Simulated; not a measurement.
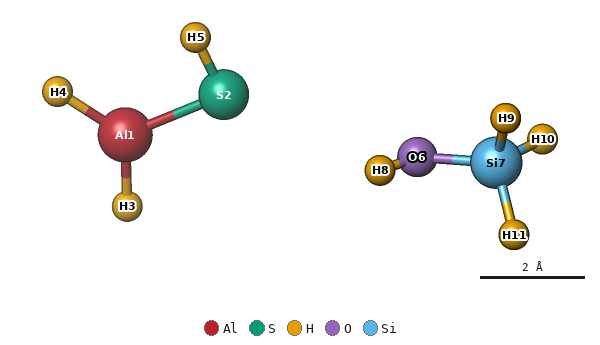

*The structure (ball-and-stick view, seen at a tilt; atoms are numbered from 1 in the order of the input). Sticks mark near contacts.*

Bond lengths as drawn: Al–H 1.58 Å, Al–S 2.18 Å, H–O 0.96 Å, H–S 1.34 Å, H–Si 1.48 to 1.49 Å and O–Si 1.65 Å.

AlSiH₇SO: single-point calculation

The run: single-point calculation of AlSiH₇SO, SMILES [AlH2][SH].O[SiH3]. Method and program: B97M-V/def2-SVP, RKS.

Input file
```yaml
crystal:
  periodic: [false, false, false]
  atoms:
    - {symbol: Al, position_ang: [-0.626080, -0.049480, -0.173420]}
    - {symbol: S, position_ang: [1.119120, -0.328380, 1.104880]}
    - {symbol: H, position_ang: [-1.991680, -0.635380, 0.359380]}
    - {symbol: H, position_ang: [-0.451080, 0.710720, -1.548120]}
    - {symbol: H, position_ang: [1.949720, 0.302520, 0.257280]}
    - {symbol: O, position_ang: [2.430510, -0.159230, 5.308500]}
    - {symbol: Si, position_ang: [3.225940, -0.297770, 6.744820]}
    - {symbol: H, position_ang: [2.052130, 0.691930, 5.086850]}
    - {symbol: H, position_ang: [4.389440, 0.628290, 6.820440]}
    - {symbol: H, position_ang: [3.694210, -1.700460, 6.816180]}
    - {symbol: H, position_ang: [2.332090, -0.003480, 7.898780]}
basis:
  gaussian:
    orbitals: def2-SVP
hamiltonian:
  xc: {name: B97M-V}
```

Machine: 1 thread of Intel Xeon @ 2.70GHz, 189 GiB of memory available, shared host.

Run as:
```bash
dft run input.yaml --threads 1 --pin off --max-ram 2610MiB --events-out events.jsonl --progress --plain --runs-dir runs
```

The program's output
```
Functional definition: B97M-V
  name "B97M-V"
  parameter cx00 = 1.000
  parameter cx01 = 1.308
  parameter cx02 = 1.901
  parameter cx10 = 0.416
  parameter cx11 = 3.070
  parameter css00 = 1.000
  parameter css02 = -1.855
  parameter css10 = -5.668
  parameter css32 = -20.497
  parameter css42 = -20.364
  parameter cos00 = 1.000
  parameter cos01 = 1.573
  parameter cos03 = -6.298
  parameter cos10 = 2.535
  parameter cos32 = -6.427
  parameter b = 6.0
  parameter c = 0.01
  gx(w, u) = cx00 + cx01*u + cx02*u^2 + (cx10 + cx11*u)*w
  gss(w, u) = css00 + css02*u^2 + css10*w + (css32*w^3 + css42*w^4)*u^2
  gos(w, u) = cos00 + cos01*u + cos03*u^3 + cos10*w + cos32*w^3*u^2
  exchange = spin_sum(e_x_unif_s*gx(b97_w, b97_u_x))
  correlation = spin_sum(e_c_pw_mod_same_spin*gss(b97_w, b97_u_same))
      + integral(e_c_pw_mod_opposite_spin*gos(b97_w_opposite, b97_u_opposite)) + vv10(b, c)
1143 factors; their error is unknown
mean field evaluation 1: about -27451.0526 eV, gradient 4.9e1 eV
mean field evaluation 2: about -27438.7135 eV, gradient 9.2e1 eV
mean field evaluation 4: about -27455.7054 eV, gradient 2.1e0 eV
mean field evaluation 8: about -27455.7201 eV, gradient 2.9e-2 eV
mean field evaluation 16: about -27455.6486 eV, gradient 7.1e-5 eV
mean field -27455.64860531 eV, -1008.9764761381 hartree, gradient 7.1e-5 eV, S^2 0.000000; 0 other end points of the search recorded, 0 dependent functions left out
reference -27455.64868778 eV, -1008.9764791687 hartree; 29, 29 occupied and 74, 74 virtual orbitals, 1143 factors
Total energy: -27455.64868778 eV, -1008.9764791687 hartree
```

Summary

| quantity | value |
| --- | --- |
| outcome | converged |
| total energy | −1008.976479 hartree |
| basis functions | 103 |
| SCF solution under orbital rotations | stable |
| wall time | 13 s |
| peak memory | 0.22 GiB |
